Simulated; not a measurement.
# FHO$_{2}$Si (SMILES O=[Si](O)F): what the fields show

Input file:

```
crystal:
  periodic: [false, false, false]
  atoms:
    - {symbol: F, position_ang: [-1.485371, 1.566677, 0.037459]}
    - {symbol: O, position_ang: [-0.882150, -0.326587, -1.538940]}
    - {symbol: O, position_ang: [0.551956, -0.107369, 0.908887]}
    - {symbol: Si, position_ang: [-0.498982, 0.331535, -0.098059]}
    - {symbol: H, position_ang: [-0.356053, -1.107926, -1.770928]}
basis:
  gaussian: {orbitals: def2-TZVPD}
hamiltonian: {xc: {name: PBE0}}
output: {forces: true, orbitals: {seedname: orbitals}}
```

Run with:

```sh
dft run input.yaml --threads 1 --pin off --max-ram 2610MiB --events-out events.jsonl --progress --plain --runs-dir runs
```

Geometry: B3LYP/6-31G*.

Theory: isolated molecule in a Gaussian basis; Kohn-Sham density functional theory, functional PBE0.

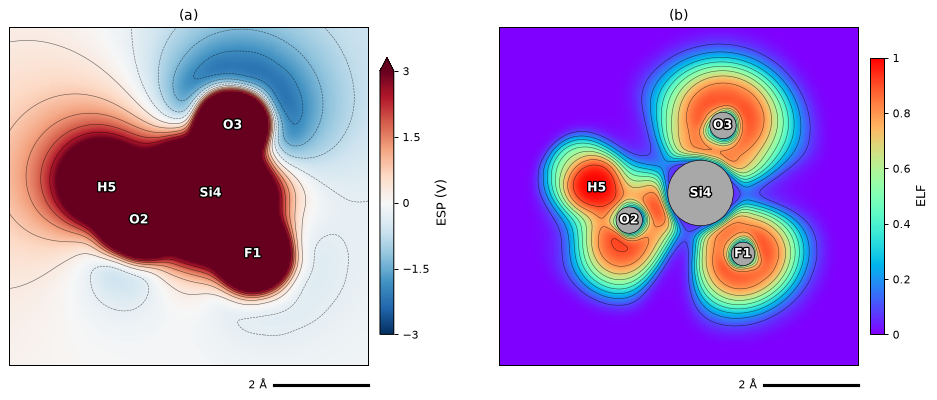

Figure 1. (a) electrostatic potential; (b) ELF on the molecular plane. Grey discs cover the atomic cores in the ELF map.

Question: Describe what can be read from this map.

Answer:
- The plane passes through F, O, Si and H nuclei.
- Si–O (1.52 Å): the ELF peaks at about 0.80 in the valence shell of O, 0.6 Å from its nucleus, and is about 0.50 at the midpoint.
- Si–F (1.59 Å): the ELF peaks at about 0.85 in the valence shell of F, 0.6 Å from its nucleus, and is about 0.50 at the midpoint.
- O–H (0.97 Å): the ELF climbs to about 1 towards the hydrogen, as it does in any bond to H (an ordinary covalent bond to hydrogen).
- Si–O (1.63 Å): the ELF peaks at about 0.90 between the atoms (a polar covalent bond).
- The ELF also peaks beside F1, O2 and O3, away from the bonds: lone-pair regions.
- In this plane, outside the dense part of the molecule, the potential is most negative (−2.2 V) near O3.

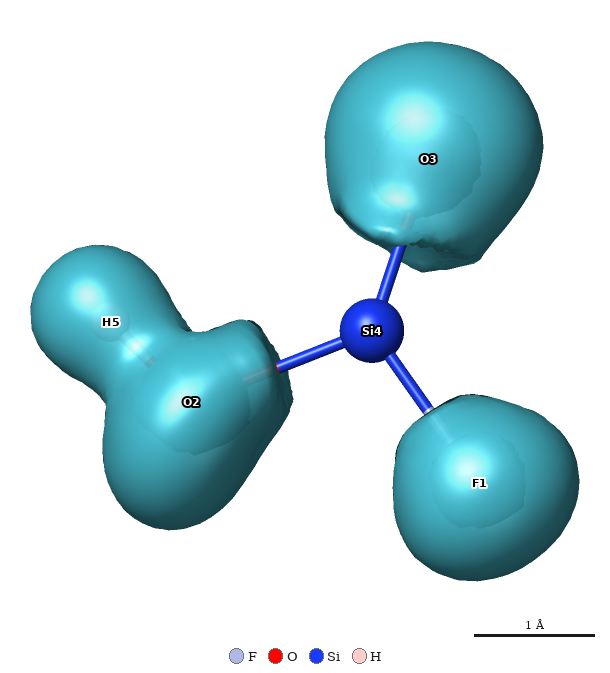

Figure 2. Isosurface of the ELF at 0.75 (cyan), seen across its widest extent. Core shells and regions of very low density are left out.

Question: Describe the localisation domains.

Answer: The ELF exceeds this value in one region wrapped around F (its lone pairs, merged into a ring or cap), one region wrapped around O (its lone pairs, merged into a ring or cap) and one joined region spread over several atoms (H, O), in which their bonds and any lone pairs are merged.

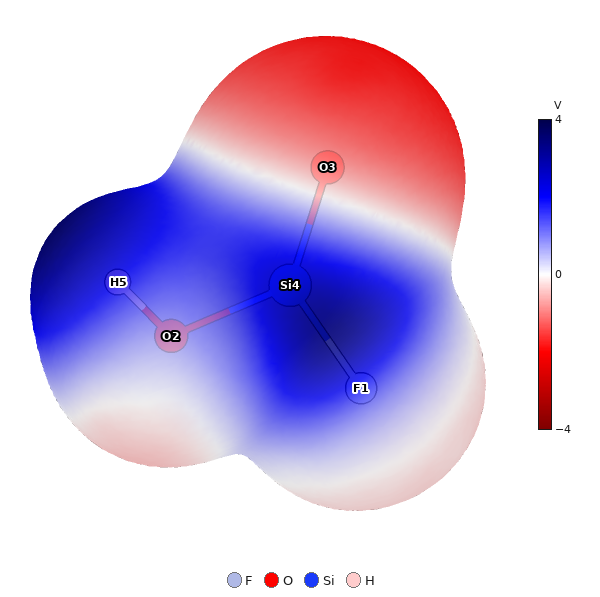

Figure 3. The molecular electrostatic potential painted on the density surface at 0.002 e/bohr³, seen at a tilt; the colour scale runs from red (negative) to blue (positive).

Question: Where is the surface potential most negative and most positive?

Answer: The most negative region (about −1.9 V, or −44 kcal/mol for a unit charge) lies over O3, the most positive (about +3.6 V, or +83 kcal/mol for a unit charge) over Si4 and H5. O3 is a likely acceptor of a hydrogen bond.

Question: How polar is the molecule by this calculation?

Answer: Its dipole moment is 2.95 D.

The run behind this (5 atoms in its input) took 12 s on one thread of Intel Xeon at 2.5 GHz (Skylake/Cascade Lake). The host was shared, and the program was a development build.
